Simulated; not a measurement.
# Run report: ZnO, single-point calculation

System: ZnO (slab, 4 atoms in the cell).
Method: DFT, cam_b3lyp, dispersion d3bj, plane waves, PAW, PAW set soft_1.

The run did not end well. Figures and captions count atoms from 1; the log counts them from 0 in places.

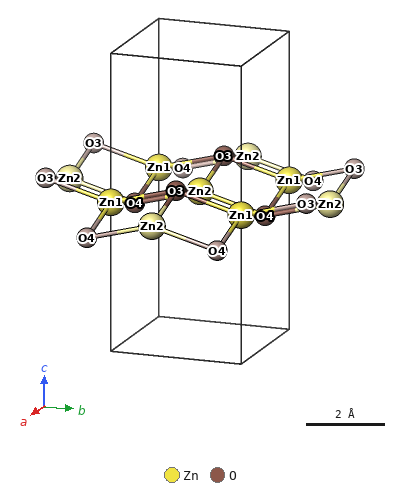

Figure 1. The input geometry (ball-and-stick view of the cell of the calculation, with the vacuum cut short, seen slightly off an axis; neighbours outside the cell are drawn fainter; atoms are numbered from 1 in the order of the input).

**What the run reported**

- outcome: stopped at the time limit
- hardware: 1 thread of Intel Xeon (Granite Rapids), 32 GiB of memory available, shared host
- wall time: 55 s
- peak memory: 2.5 GiB

**Diagnosis**

Settings chosen away from the usual ones: scf.lower_state_search set to standard; hamiltonian.xc set to cam_b3lyp (from pbe); scf.mixing.algorithm set to broyden; scf.mixing.beta set to 0.9; scf.mixing.ndim set to 4. The run was cut off by its time limit, so the output is incomplete. Warnings of the run: the exchange loop's threshold is looser than advised for the stress; the SCF threshold is looser than advised for the printed stress.

**Input**
```yaml
crystal:
  lattice:
    - [3.576, 0.0, 0.0]
    - [0.0, 3.576, 0.0]
    - [0.0, 0.0, 30.0]
  atoms:
    - { symbol: Zn, position: [0.0, 0.0, 0.5] }
    - { symbol: Zn, position: [0.5, 0.5, 0.5] }
    - { symbol: O, position: [0.0, 0.5, 0.51605] }
    - { symbol: O, position: [0.5, 0.0, 0.48395] }
  periodic: [true, true, false]
basis:
  ecutwfc: 420
kpoints:
  mp_grid: { grid: [8, 8, 1] }
hamiltonian:
  xc: cam_b3lyp
  pseudopotentials: { kind: paw, paw: { folder: soft_1 } }
  dispersion: d3bj
scf:
  occupations: { method: gaussian, width: 0.02 }
  lower_state_search: standard
  mixing: { algorithm: broyden, beta: 0.9, ndim: 4 }
output:
  forces: true
  eigenvalues: true
  stress: true
```

Launch command:
```bash
dft run input.yaml --threads 1 --pin off --max-ram 3072MiB --backend cpu --events-out ev --progress --plain --runs-dir out
```

**What the program printed**
```
Warning: output.stress: scf.convergence.dr2_threshold = 1e-7 eV (the SCF's general default) is looser than the 4e-10 eV advised for a printed stress (1e-10 eV for each atom of the cell: 4). What an SCF threshold leaves in a stress goes as its square root, and in the free energy as the threshold itself, and one threshold admits the most on a small cell: of the crystals measured, under no hybrid functional and no lock of the moments, on runs that ended without the residual-converged pass, on stresses that held no estimate of that error, the worst erred by over 100 MPa in a component at 1e-7 eV an atom and by under 5 at 1e-10. Set scf.convergence.dr2_threshold to 4e-10 eV or tighter. The threshold is an SCF's pass mark: one that does not reach it within its budget of iterations ends unconverged, or closes short of it on a stop that the run arms, and scf.convergence.dr2_threshold's page says what that costs each kind of run
Warning: output.stress: scf.exx.energy_threshold = 1e-6 eV is looser than the 4e-8 eV advised for a stress under a hybrid functional (1e-8 eV for each atom of the cell: 4). Every SCF of the exchange loop can meet its threshold on dr2 while the loop round them stops early: no threshold on dr2 bounds what that leaves in the stress. Set scf.exx.energy_threshold to 4e-8 eV or tighter. The threshold is the loop's pass mark: a loop that does not reach it within its budget of cycles ends unconverged, and scf.exx.energy_threshold's page has the law
Engine: dft, x86_64-unknown-linux-gnu
Pseudopotentials: kind: paw
Pseudopotential: Zn, paw, valence charge 12, recommended cutoff 420 eV (normal), [file]
Pseudopotential: O, paw, valence charge 6, recommended cutoff 420 eV (normal), [file]
Functional definition: CAM-B3LYP
  parameter alpha = 0.19
  parameter beta = 0.46
  parameter omega = 0.33/bohr
  parameter ac = 0.81
  exchange = (1 - alpha - beta)*b88_x + beta*b88_x_sr(omega) + alpha*exact_x + beta*exact_x_lr(omega)
  correlation = (1 - ac)*vwn5_c + ac*lyp_c
Crystal: 4 atoms, lattice volume = 383.633 Å³
Basis set: ecut = 420 eV, 7457 PW (Γ), exchange–correlation on 48×48×432 points (8 copies of the dense FFT grid, shifted against one another)
Bands: 22, of which v1, the nominal top of the filled ones, is band 18 counted from 1 (17 counted from 0)
Symmetry: 16 space group operations
Space group: P4/nmm (ITA 129), of the structure as read, at distance tolerance 7.3e-5 Å
k-points: 15 of 64
Non-local potential: Zn, projectors of the file, l = 0: 2, l = 1: 2, l = 2: 3, l = 3: 1
Non-local potential: O, projectors of the file, l = 0: 2, l = 1: 2, l = 2: 1
PAW form: soft (Blöchl's): semilocal exchange-correlation on the pseudo side does not see the compensation charge
PAW frozen core: Zn, regenerated for the run's functional, and the local potential with it (the file was generated under x = pbe(κ = 0.804, μ = 0.2195149727645171), c = pbe(β = 0.06672455060314922))
PAW frozen core: O, regenerated for the run's functional, and the local potential with it (the file was generated under x = pbe(κ = 0.804, μ = 0.2195149727645171), c = pbe(β = 0.06672455060314922))
PAW one-centre angular grid: Zn, 590 points (default); XC on 64 Gauss nodes
PAW one-centre angular grid: O, 110 points (default); XC on 64 Gauss nodes
Initial density: superposition of atomic densities (neutral atoms: chi_scale 0, normalization atom)
Initial wavefunctions: pseudopotential atomic-orbital guess
Functional: x = b88, c = 0.19 vwn5 + 0.81 lyp, warm-up for x = b88 + 0.19 (exact − b88) at short range (ω = 0.6236096211265042 Å⁻¹) + 0.65 (exact − b88) at long range (ω = 0.6236096211265042 Å⁻¹), c = 0.19 vwn5 + 0.81 lyp
iter 1 solved again at ethr=4.43e-2 eV; its pass at ethr=1.00e-1 eV (dr2=1.60e1 eV) is discarded
SCF iter   1: F=—  HF=-7814.183714 eV  |F-HF|=—  |Δ(HF+E_count)|=         —  Δρ=6.53e-2  dr2=1.58e1  ethr=4.43e-2  ⟨swp⟩=3.3  Hψ=1814  notcnv=0
preconditioner: auto → none  [insulator: Δε(μ)=3.689 eV  Ē_g=13.272 eV  σ=0.020 eV  W_gap=1.00  n_scr=36 (ndim 4)  ℏωp=11.4 eV  f_vac=0.841  D(μ)=0.00/eV (n_scr^D=0)]
SCF iter   2: F=—  HF=-7824.566138 eV  |F-HF|=—  |Δ(HF+E_count)|=    1.04e1  Δρ=1.40e-1  dr2=6.41e1  ethr=4.40e-2  ⟨swp⟩=7.3  Hψ=1192  notcnv=0  defer=21  κ⁻¹=1.0e0(r=1)
iter 3 solved again at ethr=1.22e-3 eV; its pass at ethr=4.40e-2 eV (dr2=4.38e-1 eV) is discarded
SCF iter   3: F=—  HF=-7809.688851 eV  |F-HF|=—  |Δ(HF+E_count)|=    1.49e1  Δρ=7.29e-3  dr2=4.45e-1  ethr=1.22e-3  ⟨swp⟩=3.9  Hψ=1980  notcnv=0  defer=7  κ⁻¹=1.8e-3(r=2)
SCF iter   4: F=—  HF=-7809.521728 eV  |F-HF|=—  |Δ(HF+E_count)|=   1.67e-1  Δρ=3.78e-3  dr2=1.13e-1  ethr=1.22e-3  ⟨swp⟩=4.1  Hψ=778  notcnv=0  defer=40  κ⁻¹=1.3e-4(r=3)
SCF iter   5: F=—  HF=-7809.507188 eV  |F-HF|=—  |Δ(HF+E_count)|=   1.45e-2  Δρ=4.23e-3  dr2=3.61e-2  ethr=3.13e-4  ⟨swp⟩=4.5  Hψ=1040  notcnv=0  defer=48  κ⁻¹=1.2e-4(r=4)
SCF iter   6: F=-7809.486854 eV  HF=-7809.487012 eV  |F-HF|=1.58e-4  |Δ(HF+E_count)|=   2.02e-2  Δρ=5.03e-4  dr2=4.97e-4  ethr=1.00e-4  ⟨swp⟩=4.8  Hψ=1084  notcnv=0  defer=18
SCF 1 stopped early in 6 iterations: F = -7809.486854 eV  dr2 = 4.97e-4
  greatest PAW one-centre occupation: 0.991 electrons in one spin orbital (limit 2), on the Zn atom at site 1 (counted from 0), in its partial waves of l = 2
```

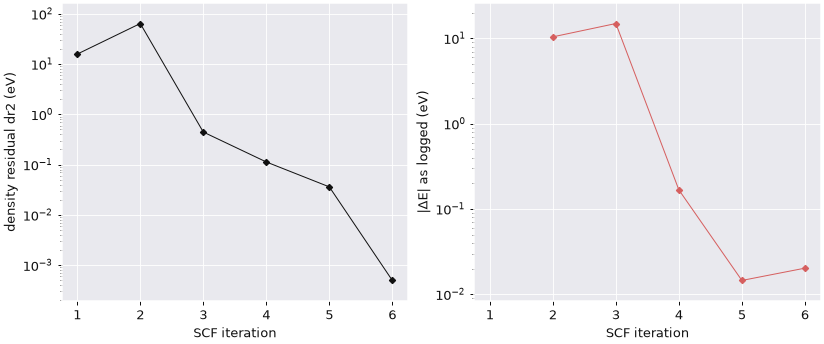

Figure 2. Convergence of the self-consistent field: density residual dr2 and size of the energy change against the SCF iteration. The run ended after 6 iterations.

```
Initial density: handed on by an earlier stage of this run
Initial wavefunctions: those handed on with the density
Functional: x = b88 + 0.19 (exact − b88) at short range (ω = 0.6236096211265042 Å⁻¹) + 0.65 (exact − b88) at long range (ω = 0.6236096211265042 Å⁻¹), c = 0.19 vwn5 + 0.81 lyp
Exchange kernel: α = 0.1900 at short range, 0.6500 at long range (ω = 0.6236 Å⁻¹), several ranges, Wigner–Seitz truncation, v(0) = 18760.4457 eV·Å³, q-mesh 8×8×1, nearest image of the exchange supercell L = 28.61 Å, pair-density grid 20×20×160, without the augmentation charges, whose exchange is taken in its separable form by FFT convolution over the k-point mesh (sized by the pseudopotential files, none under that of scf.exx.ecutfock_ratio: 2, 24×24×216 at the most), smooth part of the exact exchange by density-matrix convolution
Frozen-core exchange: fock
```
